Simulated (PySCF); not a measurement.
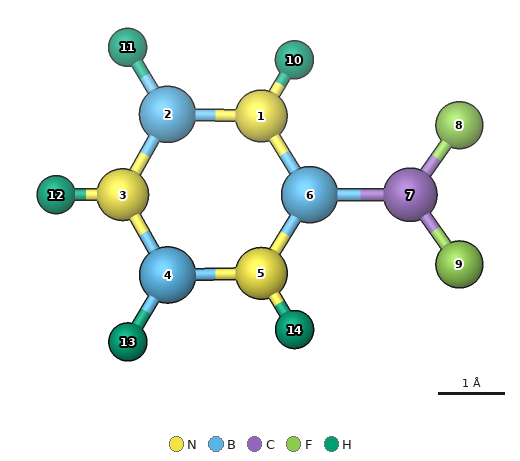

*The structure (ball-and-stick view, seen at a tilt; atoms are numbered from 1 in the order of the input).*

Bond lengths as drawn: B–C 1.53 Å, B–H 1.21 Å, B–N 1.43 Å, C–F 1.32 Å and H–N 1.01 Å.

**Run report: CH₅B₃F₂N₃, EPR calculation**

CH₅B₃F₂N₃, multiplicity 2, computed with UKS B3LYP, IGLO-III on B C F N, pcH-1 on H, non-relativistic, mean-field spin-orbit, GIAO (PySCF 2.14.0).

## What the program printed
```
UKS, coarse grid
  cycle   1  E = -479.87355336  |g| = 6.43e-01
  cycle   2  E = -479.56572558  |g| = 1.09e+00
  cycle   3  E = -480.03349666  |g| = 6.78e-02
  cycle   4  E = -480.03546449  |g| = 4.23e-02
  cycle   5  E = -480.03621189  |g| = 1.30e-02
  cycle   6  E = -480.03627893  |g| = 6.27e-03
  cycle   7  E = -480.03629918  |g| = 1.59e-03
  cycle   8  E = -480.03630077  |g| = 8.84e-04
UKS, final grid
  cycle   1  E = -480.03628767  |g| = 1.39e-03
  cycle   2  E = -480.03628651  |g| = 2.29e-03
  cycle   3  E = -480.03628837  |g| = 1.13e-04
  cycle   4  E = -480.03628838  |g| = 2.67e-05
E = -480.03628838 Eh   <S^2> = 0.7537 (exact 0.7500)
g shifts (ppm)      1          2          3
  rmc          -236       -236       -236
  gc            -35         53         46
  oz_so        -132       2804       2863
  total        -404       2621       2672
hyperfine (MHz)  atom isotope    a_iso     a_fc   dipolar eigenvalues
    0   14N       1.58       1.58     -2.74     -2.22      4.96
    1   11B      -2.80      -2.80     -0.72     -0.34      1.06
    2   14N       1.21       1.21     -1.36     -1.15      2.51
    3   11B      -2.80      -2.80     -0.72     -0.34      1.06
    4   14N       1.59       1.59     -2.75     -2.23      4.98
    5   11B     -30.10     -30.10     -6.42      0.16      6.26
    6   13C      71.52      71.52    -75.56    -74.29    149.85
    7   19F     120.90     120.90   -209.78   -186.90    396.68
    8   19F     120.84     120.84   -209.60   -186.67    396.28
    9    1H      -4.40      -4.40     -3.35     -0.63      3.98
   10    1H      -0.20      -0.20     -0.98     -0.82      1.80
   11    1H      -2.25      -2.25     -2.19     -0.78      2.97
   12    1H      -0.21      -0.21     -0.98     -0.82      1.80
   13    1H      -4.41      -4.41     -3.36     -0.63      3.99
```

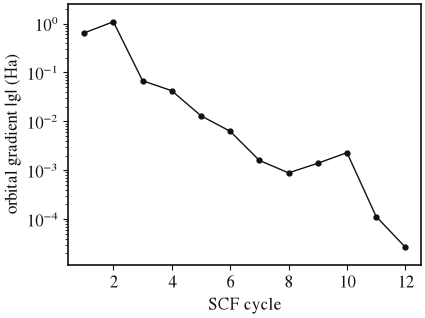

*Convergence of the self-consistent field: orbital gradient |g| against the SCF cycle.*

All cycles printed in the log are drawn one after another.

This output came from the following input.

## The input
```
{"job": {"kind": "epr"}, "charge": 0, "multiplicity": 2}
N     -0.117232     1.135728     0.477722
B      1.282723     1.017808     0.717032
N      1.921346    -0.194332     0.315278
B      1.219388    -1.270635    -0.306727
N     -0.179329    -1.106778    -0.525545
B     -0.869165     0.086878    -0.141330
C     -2.372849     0.237076    -0.386777
F     -3.078389     1.301280    -0.062175
F     -3.132729    -0.683503    -0.945094
H     -0.590091     1.986228     0.754692
H      1.904132     1.912636     1.241086
H      2.914353    -0.294352     0.477808
H      1.787611    -2.285235    -0.637012
H     -0.696379    -1.857302    -0.964936
```

The first line tells a small driver script what to run in PySCF; the rest is the geometry in Å.

Command:
```bash
OMP_NUM_THREADS=1 python <driver script> task.json out
```

## Key numbers

| quantity | value |
| --- | --- |
| outcome | converged |
| total energy | −480.036288 hartree |
| ⟨S²⟩ | 0.754 |
| isotropic g | 2.0039 |
| hardware | 1 CPU thread, shared host |
| wall time | 1.8 min |
| peak memory | 1.4 GiB |

Hardware: one thread of Arm Neoverse V2. The machine was shared with other jobs.
